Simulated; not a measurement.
GeH$_{4}$O: molecular dynamics (part 1 of 3)

- system: GeH$_{4}$O
- method: RKS PBE-D4/def2-SVP

It belongs to a series of runs on one base structure; here: dynamics from the highest image of the converged band. Figures and captions count atoms from 1; the log counts them from 0 in places.

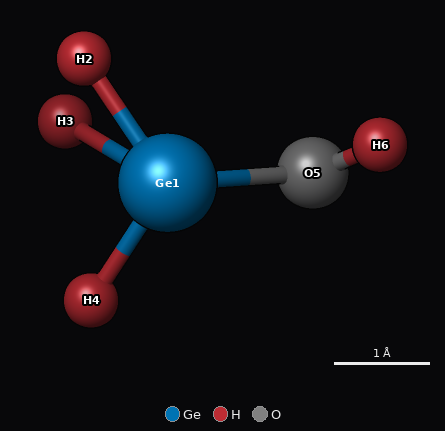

Figure 1. The input geometry (ball-and-stick view, seen on its broad side; atoms are numbered from 1 in the order of the input). Sticks mark near contacts. Bond lengths as drawn: Ge–H 1.55 to 1.76 Å, Ge–O 1.82 Å and H–O 0.98 Å.

Input file
```yaml
crystal:
  periodic: [false, false, false]
  atoms:
    - { symbol: Ge, position_ang: [-0.329912, 0.052227, 0.455157] }
    - { symbol: H, position_ang: [0.927132, -0.011764, 1.403449] }
    - { symbol: H, position_ang: [1.398442, 0.150183, 0.125429] }
    - { symbol: H, position_ang: [-0.21016, 1.218895, -0.561001] }
    - { symbol: O, position_ang: [-0.634474, -1.485016, -0.465554] }
    - { symbol: H, position_ang: [-1.267127, -2.014027, 0.05502] }
basis:
  gaussian: { orbitals: def2-SVP }
hamiltonian:
  xc: pbe
  dispersion: d4
md:
  timestep: 0.5
  n_steps: 200
  ensemble: nve
  temperature: 100.0
  initial_velocities: maxwell_boltzmann
  seed: 4314
```

Hardware: 1 thread of Arm Neoverse V2, 24 GiB of memory available, shared host.

Launch command:
```bash
dft run input.yaml --threads 1 --pin off --max-ram 2048MiB --backend cpu --events-out ev --progress --plain --runs-dir out
```

What the program printed
```
Engine: dft, aarch64-unknown-linux-gnu
Functional definition: PBE
  parameter kappa = 0.804
  parameter beta = 0.06672455060314922
  exchange = pbe_x(kappa = kappa, mu = beta*pi^2/3)
  correlation = pbe_c(beta = beta)
726 factors; their error is unknown
mean field evaluation 1: about -58602.9483 eV, gradient 5.7e1 eV
mean field evaluation 2: about -58522.6785 eV, gradient 1.7e2 eV
mean field evaluation 4: about -58606.4712 eV, gradient 2.3e1 eV
mean field evaluation 8: about -58608.6068 eV, gradient 1.1e-1 eV
mean field evaluation 16: about -58608.5683 eV, gradient 2.1e-4 eV
mean field -58608.56828933 eV, -2153.8251583183 hartree, gradient 2.9e-5 eV, S^2 0.000000; 0 other end points of the search recorded, 0 dependent functions left out
the calculation of the forces begins
reference -58608.56831805 eV, -2153.8251593739 hartree; 22, 22 occupied and 44, 44 virtual orbitals, 726 factors
md step     0: t =     0.00 fs  T =   100.0 K  F+E_penalty+E_count = -58608.63655986 eV  E_kin = 0.051704 eV  conserved = -58608.58485586 eV  (27 SCF iters)
these checks for a lower state are left out or cut short: starts, cluster_reference, orbital_swaps, neighbouring_geometries, increment
726 factors; their error is unknown
mean field -58608.56679344 eV, -2153.8251033455 hartree, gradient 1.5e-5 eV, S^2 0.000000; 0 other end points of the search recorded, 0 dependent functions left out
the calculation of the forces begins
reference -58608.56682218 eV, -2153.8251044016 hartree; 22, 22 occupied and 44, 44 virtual orbitals, 726 factors
md step     1: t =     0.50 fs  T =    97.1 K  F+E_penalty+E_count = -58608.63501149 eV  E_kin = 0.050182 eV  conserved = -58608.58482918 eV  (30 SCF iters)
[... from here on the SCF iterations and repeated set-up lines of each step are left out, up to the last step ...]
md step     2: t =     1.00 fs  T =    89.0 K  F+E_penalty+E_count = -58608.63079559 eV  E_kin = 0.046039 eV  conserved = -58608.58475702 eV  (30 SCF iters)
md step     3: t =     1.50 fs  T =    78.1 K  F+E_penalty+E_count = -58608.62505135 eV  E_kin = 0.040385 eV  conserved = -58608.58466662 eV  (29 SCF iters)
md step     4: t =     2.00 fs  T =    67.0 K  F+E_penalty+E_count = -58608.61921038 eV  E_kin = 0.034624 eV  conserved = -58608.58458641 eV  (30 SCF iters)
md step     5: t =     2.50 fs  T =    58.0 K  F+E_penalty+E_count = -58608.61454597 eV  E_kin = 0.030008 eV  conserved = -58608.58453805 eV  (29 SCF iters)
md step     6: t =     3.00 fs  T =    52.8 K  F+E_penalty+E_count = -58608.61182944 eV  E_kin = 0.027299 eV  conserved = -58608.58453079 eV  (30 SCF iters)
md step     7: t =     3.50 fs  T =    51.5 K  F+E_penalty+E_count = -58608.61118168 eV  E_kin = 0.026621 eV  conserved = -58608.58456033 eV  (30 SCF iters)
md step     8: t =     4.00 fs  T =    53.3 K  F+E_penalty+E_count = -58608.61215100 eV  E_kin = 0.027542 eV  conserved = -58608.58460878 eV  (29 SCF iters)
md step     9: t =     4.50 fs  T =    56.8 K  F+E_penalty+E_count = -58608.61399730 eV  E_kin = 0.029346 eV  conserved = -58608.58465120 eV  (28 SCF iters)
md step    10: t =     5.00 fs  T =    60.8 K  F+E_penalty+E_count = -58608.61608059 eV  E_kin = 0.031414 eV  conserved = -58608.58466637 eV  (28 SCF iters)
md step    11: t =     5.50 fs  T =    64.9 K  F+E_penalty+E_count = -58608.61818196 eV  E_kin = 0.033533 eV  conserved = -58608.58464910 eV  (28 SCF iters)
md step    12: t =     6.00 fs  T =    69.5 K  F+E_penalty+E_count = -58608.62057217 eV  E_kin = 0.035956 eV  conserved = -58608.58461574 eV  (28 SCF iters)
md step    13: t =     6.50 fs  T =    75.7 K  F+E_penalty+E_count = -58608.62375347 eV  E_kin = 0.039157 eV  conserved = -58608.58459610 eV  (28 SCF iters)
md step    14: t =     7.00 fs  T =    83.9 K  F+E_penalty+E_count = -58608.62800998 eV  E_kin = 0.043398 eV  conserved = -58608.58461215 eV  (28 SCF iters)
md step    15: t =     7.50 fs  T =    93.6 K  F+E_penalty+E_count = -58608.63307550 eV  E_kin = 0.048414 eV  conserved = -58608.58466144 eV  (28 SCF iters)
md step    16: t =     8.00 fs  T =   103.4 K  F+E_penalty+E_count = -58608.63817618 eV  E_kin = 0.053460 eV  conserved = -58608.58471601 eV  (28 SCF iters)
md step    17: t =     8.50 fs  T =   111.6 K  F+E_penalty+E_count = -58608.64245395 eV  E_kin = 0.057713 eV  conserved = -58608.58474141 eV  (28 SCF iters)
md step    18: t =     9.00 fs  T =   117.6 K  F+E_penalty+E_count = -58608.64550320 eV  E_kin = 0.060788 eV  conserved = -58608.58471569 eV  (27 SCF iters)
md step    19: t =     9.50 fs  T =   122.0 K  F+E_penalty+E_count = -58608.64771002 eV  E_kin = 0.063069 eV  conserved = -58608.58464112 eV  (29 SCF iters)
md step    20: t =    10.00 fs  T =   127.1 K  F+E_penalty+E_count = -58608.65022990 eV  E_kin = 0.065691 eV  conserved = -58608.58453918 eV  (28 SCF iters)
md step    21: t =    10.50 fs  T =   135.8 K  F+E_penalty+E_count = -58608.65466185 eV  E_kin = 0.070223 eV  conserved = -58608.58443921 eV  (29 SCF iters)
md step    22: t =    11.00 fs  T =   151.3 K  F+E_penalty+E_count = -58608.66259166 eV  E_kin = 0.078225 eV  conserved = -58608.58436655 eV  (28 SCF iters)
md step    23: t =    11.50 fs  T =   175.7 K  F+E_penalty+E_count = -58608.67518586 eV  E_kin = 0.090850 eV  conserved = -58608.58433602 eV  (28 SCF iters)
md step    24: t =    12.00 fs  T =   210.1 K  F+E_penalty+E_count = -58608.69295565 eV  E_kin = 0.108608 eV  conserved = -58608.58434800 eV  (28 SCF iters)
md step    25: t =    12.50 fs  T =   254.1 K  F+E_penalty+E_count = -58608.71574931 eV  E_kin = 0.131360 eV  conserved = -58608.58438904 eV  (27 SCF iters)
md step    26: t =    13.00 fs  T =   306.6 K  F+E_penalty+E_count = -58608.74296804 eV  E_kin = 0.158533 eV  conserved = -58608.58443522 eV  (25 SCF iters)
md step    27: t =    13.50 fs  T =   366.5 K  F+E_penalty+E_count = -58608.77394464 eV  E_kin = 0.189485 eV  conserved = -58608.58446003 eV  (26 SCF iters)
md step    28: t =    14.00 fs  T =   433.1 K  F+E_penalty+E_count = -58608.80835690 eV  E_kin = 0.223911 eV  conserved = -58608.58444588 eV  (25 SCF iters, 3 dispersion substeps)
md step    29: t =    14.50 fs  T =   506.9 K  F+E_penalty+E_count = -58608.84649556 eV  E_kin = 0.262101 eV  conserved = -58608.58439438 eV  (25 SCF iters, 3 dispersion substeps)
md step    30: t =    15.00 fs  T =   589.7 K  F+E_penalty+E_count = -58608.88922891 eV  E_kin = 0.304900 eV  conserved = -58608.58432872 eV  (26 SCF iters, 3 dispersion substeps)
md step    31: t =    15.50 fs  T =   683.4 K  F+E_penalty+E_count = -58608.93764020 eV  E_kin = 0.353357 eV  conserved = -58608.58428271 eV  (24 SCF iters, 3 dispersion substeps)
md step    32: t =    16.00 fs  T =   789.6 K  F+E_penalty+E_count = -58608.99252439 eV  E_kin = 0.408247 eV  conserved = -58608.58427750 eV  (24 SCF iters, 3 dispersion substeps)
md step    33: t =    16.50 fs  T =   908.6 K  F+E_penalty+E_count = -58609.05407194 eV  E_kin = 0.469765 eV  conserved = -58608.58430681 eV  (24 SCF iters, 3 dispersion substeps)
md step    34: t =    17.00 fs  T =  1039.8 K  F+E_penalty+E_count = -58609.12196171 eV  E_kin = 0.537619 eV  conserved = -58608.58434251 eV  (24 SCF iters, 3 dispersion substeps)
md step    35: t =    17.50 fs  T =  1182.6 K  F+E_penalty+E_count = -58609.19579235 eV  E_kin = 0.611437 eV  conserved = -58608.58435488 eV  (24 SCF iters, 3 dispersion substeps)
md step    36: t =    18.00 fs  T =  1336.9 K  F+E_penalty+E_count = -58609.27554066 eV  E_kin = 0.691206 eV  conserved = -58608.58433434 eV  (24 SCF iters, 3 dispersion substeps)
md step    37: t =    18.50 fs  T =  1503.6 K  F+E_penalty+E_count = -58609.36172370 eV  E_kin = 0.777424 eV  conserved = -58608.58429928 eV  (24 SCF iters, 3 dispersion substeps)
md step    38: t =    19.00 fs  T =  1684.3 K  F+E_penalty+E_count = -58609.45514486 eV  E_kin = 0.870858 eV  conserved = -58608.58428695 eV  (24 SCF iters, 3 dispersion substeps)
md step    39: t =    19.50 fs  T =  1879.9 K  F+E_penalty+E_count = -58609.55634187 eV  E_kin = 0.972004 eV  conserved = -58608.58433799 eV  (26 SCF iters, 3 dispersion substeps)
md step    40: t =    20.00 fs  T =  2089.8 K  F+E_penalty+E_count = -58609.66497278 eV  E_kin = 1.080490 eV  conserved = -58608.58448231 eV  (24 SCF iters, 3 dispersion substeps)
md step    41: t =    20.50 fs  T =  2310.5 K  F+E_penalty+E_count = -58609.77936506 eV  E_kin = 1.194638 eV  conserved = -58608.58472712 eV  (23 SCF iters, 3 dispersion substeps)
md step    42: t =    21.00 fs  T =  2536.2 K  F+E_penalty+E_count = -58609.89639226 eV  E_kin = 1.311336 eV  conserved = -58608.58505673 eV  (24 SCF iters, 3 dispersion substeps)
md step    43: t =    21.50 fs  T =  2758.6 K  F+E_penalty+E_count = -58610.01172684 eV  E_kin = 1.426297 eV  conserved = -58608.58542987 eV  (24 SCF iters, 3 dispersion substeps)
md step    44: t =    22.00 fs  T =  2968.1 K  F+E_penalty+E_count = -58610.12044512 eV  E_kin = 1.534652 eV  conserved = -58608.58579354 eV  (24 SCF iters, 3 dispersion substeps)
md step    45: t =    22.50 fs  T =  3155.9 K  F+E_penalty+E_count = -58610.21782408 eV  E_kin = 1.631730 eV  conserved = -58608.58609370 eV  (24 SCF iters, 3 dispersion substeps)
md step    46: t =    23.00 fs  T =  3314.7 K  F+E_penalty+E_count = -58610.30013415 eV  E_kin = 1.713840 eV  conserved = -58608.58629393 eV  (23 SCF iters, 3 dispersion substeps)
md step    47: t =    23.50 fs  T =  3440.3 K  F+E_penalty+E_count = -58610.36516776 eV  E_kin = 1.778782 eV  conserved = -58608.58638527 eV  (23 SCF iters, 3 dispersion substeps)
md step    48: t =    24.00 fs  T =  3531.5 K  F+E_penalty+E_count = -58610.41231674 eV  E_kin = 1.825922 eV  conserved = -58608.58639488 eV  (22 SCF iters, 3 dispersion substeps)
md step    49: t =    24.50 fs  T =  3589.3 K  F+E_penalty+E_count = -58610.44215994 eV  E_kin = 1.855797 eV  conserved = -58608.58636263 eV  (22 SCF iters, 3 dispersion substeps)
md step    50: t =    25.00 fs  T =  3615.8 K  F+E_penalty+E_count = -58610.45582233 eV  E_kin = 1.869498 eV  conserved = -58608.58632418 eV  (24 SCF iters, 3 dispersion substeps)
md step    51: t =    25.50 fs  T =  3613.2 K  F+E_penalty+E_count = -58610.45444352 eV  E_kin = 1.868155 eV  conserved = -58608.58628873 eV  (24 SCF iters, 3 dispersion substeps)
md step    52: t =    26.00 fs  T =  3583.5 K  F+E_penalty+E_count = -58610.43903281 eV  E_kin = 1.852790 eV  conserved = -58608.58624299 eV  (24 SCF iters, 3 dispersion substeps)
md step    53: t =    26.50 fs  T =  3528.7 K  F+E_penalty+E_count = -58610.41066586 eV  E_kin = 1.824497 eV  conserved = -58608.58616863 eV  (24 SCF iters, 3 dispersion substeps)
md step    54: t =    27.00 fs  T =  3451.8 K  F+E_penalty+E_count = -58610.37076949 eV  E_kin = 1.784711 eV  conserved = -58608.58605874 eV  (24 SCF iters, 3 dispersion substeps)
md step    55: t =    27.50 fs  T =  3356.3 K  F+E_penalty+E_count = -58610.32124153 eV  E_kin = 1.735316 eV  conserved = -58608.58592510 eV  (24 SCF iters, 3 dispersion substeps)
md step    56: t =    28.00 fs  T =  3246.4 K  F+E_penalty+E_count = -58610.26429749 eV  E_kin = 1.678505 eV  conserved = -58608.58579202 eV  (24 SCF iters, 3 dispersion substeps)
md step    57: t =    28.50 fs  T =  3126.3 K  F+E_penalty+E_count = -58610.20212048 eV  E_kin = 1.616436 eV  conserved = -58608.58568408 eV  (24 SCF iters, 3 dispersion substeps)
md step    58: t =    29.00 fs  T =  2999.5 K  F+E_penalty+E_count = -58610.13648176 eV  E_kin = 1.550863 eV  conserved = -58608.58561882 eV  (24 SCF iters, 3 dispersion substeps)
md step    59: t =    29.50 fs  T =  2868.0 K  F+E_penalty+E_count = -58610.06846859 eV  E_kin = 1.482868 eV  conserved = -58608.58560103 eV  (24 SCF iters, 3 dispersion substeps)
md step    60: t =    30.00 fs  T =  2732.5 K  F+E_penalty+E_count = -58609.99841123 eV  E_kin = 1.412790 eV  conserved = -58608.58562091 eV  (24 SCF iters, 3 dispersion substeps)
md step    61: t =    30.50 fs  T =  2592.4 K  F+E_penalty+E_count = -58609.92604257 eV  E_kin = 1.340387 eV  conserved = -58608.58565574 eV  (26 SCF iters, 3 dispersion substeps)
md step    62: t =    31.00 fs  T =  2447.0 K  F+E_penalty+E_count = -58609.85086123 eV  E_kin = 1.265185 eV  conserved = -58608.58567625 eV  (24 SCF iters, 3 dispersion substeps)
md step    63: t =    31.50 fs  T =  2295.6 K  F+E_penalty+E_count = -58609.77259721 eV  E_kin = 1.186941 eV  conserved = -58608.58565642 eV  (26 SCF iters, 3 dispersion substeps)
md step    64: t =    32.00 fs  T =  2139.2 K  F+E_penalty+E_count = -58609.69161754 eV  E_kin = 1.106032 eV  conserved = -58608.58558601 eV  (26 SCF iters, 3 dispersion substeps)
md step    65: t =    32.50 fs  T =  1979.7 K  F+E_penalty+E_count = -58609.60908209 eV  E_kin = 1.023604 eV  conserved = -58608.58547852 eV  (26 SCF iters, 3 dispersion substeps)
md step    66: t =    33.00 fs  T =  1820.7 K  F+E_penalty+E_count = -58609.52673381 eV  E_kin = 0.941367 eV  conserved = -58608.58536648 eV  (26 SCF iters, 3 dispersion substeps)
md step    67: t =    33.50 fs  T =  1665.5 K  F+E_penalty+E_count = -58609.44640641 eV  E_kin = 0.861125 eV  conserved = -58608.58528106 eV  (26 SCF iters, 3 dispersion substeps)
md step    68: t =    34.00 fs  T =  1517.0 K  F+E_penalty+E_count = -58609.36955773 eV  E_kin = 0.784329 eV  conserved = -58608.58522922 eV  (26 SCF iters, 3 dispersion substeps)
md step    69: t =    34.50 fs  T =  1377.0 K  F+E_penalty+E_count = -58609.29717454 eV  E_kin = 0.711988 eV  conserved = -58608.58518658 eV  (26 SCF iters, 3 dispersion substeps)
md step    70: t =    35.00 fs  T =  1247.6 K  F+E_penalty+E_count = -58609.23015999 eV  E_kin = 0.645051 eV  conserved = -58608.58510859 eV  (26 SCF iters, 3 dispersion substeps)
md step    71: t =    35.50 fs  T =  1131.5 K  F+E_penalty+E_count = -58609.17000528 eV  E_kin = 0.585046 eV  conserved = -58608.58495918 eV  (26 SCF iters, 3 dispersion substeps)
md step    72: t =    36.00 fs  T =  1034.0 K  F+E_penalty+E_count = -58609.11935154 eV  E_kin = 0.534627 eV  conserved = -58608.58472503 eV  (26 SCF iters, 3 dispersion substeps)
md step    73: t =    36.50 fs  T =   962.7 K  F+E_penalty+E_count = -58609.08216472 eV  E_kin = 0.497738 eV  conserved = -58608.58442671 eV  (26 SCF iters, 3 dispersion substeps)
md step    74: t =    37.00 fs  T =   927.0 K  F+E_penalty+E_count = -58609.06340511 eV  E_kin = 0.479297 eV  conserved = -58608.58410825 eV  (26 SCF iters, 3 dispersion substeps)
md step    75: t =    37.50 fs  T =   937.0 K  F+E_penalty+E_count = -58609.06827835 eV  E_kin = 0.484444 eV  conserved = -58608.58383402 eV  (26 SCF iters, 3 dispersion substeps)
md step    76: t =    38.00 fs  T =  1000.9 K  F+E_penalty+E_count = -58609.10119266 eV  E_kin = 0.517517 eV  conserved = -58608.58367537 eV  (24 SCF iters, 3 dispersion substeps)
md step    77: t =    38.50 fs  T =  1123.6 K  F+E_penalty+E_count = -58609.16462275 eV  E_kin = 0.580927 eV  conserved = -58608.58369549 eV  (24 SCF iters, 3 dispersion substeps)
md step    78: t =    39.00 fs  T =  1304.0 K  F+E_penalty+E_count = -58609.25813090 eV  E_kin = 0.674201 eV  conserved = -58608.58393016 eV  (24 SCF iters, 3 dispersion substeps)
md step    79: t =    39.50 fs  T =  1534.6 K  F+E_penalty+E_count = -58609.37784188 eV  E_kin = 0.793471 eV  conserved = -58608.58437094 eV  (23 SCF iters, 3 dispersion substeps)
md step    80: t =    40.00 fs  T =  1801.9 K  F+E_penalty+E_count = -58609.51661331 eV  E_kin = 0.931651 eV  conserved = -58608.58496226 eV  (23 SCF iters, 3 dispersion substeps)
md step    81: t =    40.50 fs  T =  2087.5 K  F+E_penalty+E_count = -58609.66493844 eV  E_kin = 1.079324 eV  conserved = -58608.58561487 eV  (24 SCF iters, 3 dispersion substeps)
md step    82: t =    41.00 fs  T =  2371.4 K  F+E_penalty+E_count = -58609.81235153 eV  E_kin = 1.226116 eV  conserved = -58608.58623564 eV  (26 SCF iters, 3 dispersion substeps)
md step    83: t =    41.50 fs  T =  2634.5 K  F+E_penalty+E_count = -58609.94889015 eV  E_kin = 1.362136 eV  conserved = -58608.58675400 eV  (24 SCF iters, 3 dispersion substeps)
md step    84: t =    42.00 fs  T =  2860.7 K  F+E_penalty+E_count = -58610.06620706 eV  E_kin = 1.479074 eV  conserved = -58608.58713288 eV  (24 SCF iters, 3 dispersion substeps)
md step    85: t =    42.50 fs  T =  3038.1 K  F+E_penalty+E_count = -58610.15816168 eV  E_kin = 1.570799 eV  conserved = -58608.58736277 eV  (24 SCF iters, 3 dispersion substeps)
md step    86: t =    43.00 fs  T =  3159.4 K  F+E_penalty+E_count = -58610.22097613 eV  E_kin = 1.633529 eV  conserved = -58608.58744699 eV  (24 SCF iters, 3 dispersion substeps)
md step    87: t =    43.50 fs  T =  3221.8 K  F+E_penalty+E_count = -58610.25318766 eV  E_kin = 1.665798 eV  conserved = -58608.58738980 eV  (23 SCF iters, 3 dispersion substeps)
md step    88: t =    44.00 fs  T =  3226.7 K  F+E_penalty+E_count = -58610.25555238 eV  E_kin = 1.668347 eV  conserved = -58608.58720527 eV  (24 SCF iters, 3 dispersion substeps)
md step    89: t =    44.50 fs  T =  3179.5 K  F+E_penalty+E_count = -58610.23085116 eV  E_kin = 1.643937 eV  conserved = -58608.58691392 eV  (24 SCF iters, 3 dispersion substeps)
md step    90: t =    45.00 fs  T =  3088.7 K  F+E_penalty+E_count = -58610.18354843 eV  E_kin = 1.596996 eV  conserved = -58608.58655199 eV  (24 SCF iters, 3 dispersion substeps)
md step    91: t =    45.50 fs  T =  2965.1 K  F+E_penalty+E_count = -58610.11923083 eV  E_kin = 1.533067 eV  conserved = -58608.58616377 eV  (24 SCF iters, 3 dispersion substeps)
md step    92: t =    46.00 fs  T =  2820.1 K  F+E_penalty+E_count = -58610.04390729 eV  E_kin = 1.458116 eV  conserved = -58608.58579121 eV  (24 SCF iters, 3 dispersion substeps)
md step    93: t =    46.50 fs  T =  2664.9 K  F+E_penalty+E_count = -58609.96333011 eV  E_kin = 1.377863 eV  conserved = -58608.58546754 eV  (24 SCF iters, 3 dispersion substeps)
md step    94: t =    47.00 fs  T =  2509.0 K  F+E_penalty+E_count = -58609.88247661 eV  E_kin = 1.297264 eV  conserved = -58608.58521291 eV  (24 SCF iters, 3 dispersion substeps)
md step    95: t =    47.50 fs  T =  2360.0 K  F+E_penalty+E_count = -58609.80525273 eV  E_kin = 1.220218 eV  conserved = -58608.58503491 eV  (24 SCF iters, 3 dispersion substeps)
md step    96: t =    48.00 fs  T =  2223.2 K  F+E_penalty+E_count = -58609.73439835 eV  E_kin = 1.149474 eV  conserved = -58608.58492455 eV  (26 SCF iters, 3 dispersion substeps)
md step    97: t =    48.50 fs  T =  2101.8 K  F+E_penalty+E_count = -58609.67158993 eV  E_kin = 1.086723 eV  conserved = -58608.58486649 eV  (26 SCF iters, 3 dispersion substeps)
md step    98: t =    49.00 fs  T =  1997.6 K  F+E_penalty+E_count = -58609.61768638 eV  E_kin = 1.032847 eV  conserved = -58608.58483984 eV  (26 SCF iters, 3 dispersion substeps)
md step    99: t =    49.50 fs  T =  1911.3 K  F+E_penalty+E_count = -58609.57305629 eV  E_kin = 0.988229 eV  conserved = -58608.58482739 eV  (26 SCF iters, 3 dispersion substeps)
md step   100: t =    50.00 fs  T =  1843.2 K  F+E_penalty+E_count = -58609.53784578 eV  E_kin = 0.953020 eV  conserved = -58608.58482529 eV  (26 SCF iters, 3 dispersion substeps)
md step   101: t =    50.50 fs  T =  1793.3 K  F+E_penalty+E_count = -58609.51203815 eV  E_kin = 0.927190 eV  conserved = -58608.58484835 eV  (26 SCF iters, 3 dispersion substeps)
md step   102: t =    51.00 fs  T =  1760.6 K  F+E_penalty+E_count = -58609.49521973 eV  E_kin = 0.910296 eV  conserved = -58608.58492420 eV  (26 SCF iters, 3 dispersion substeps)
md step   103: t =    51.50 fs  T =  1742.7 K  F+E_penalty+E_count = -58609.48613723 eV  E_kin = 0.901061 eV  conserved = -58608.58507662 eV  (26 SCF iters, 3 dispersion substeps)
md step   104: t =    52.00 fs  T =  1734.9 K  F+E_penalty+E_count = -58609.48232967 eV  E_kin = 0.897023 eV  conserved = -58608.58530640 eV  (26 SCF iters, 3 dispersion substeps)
```
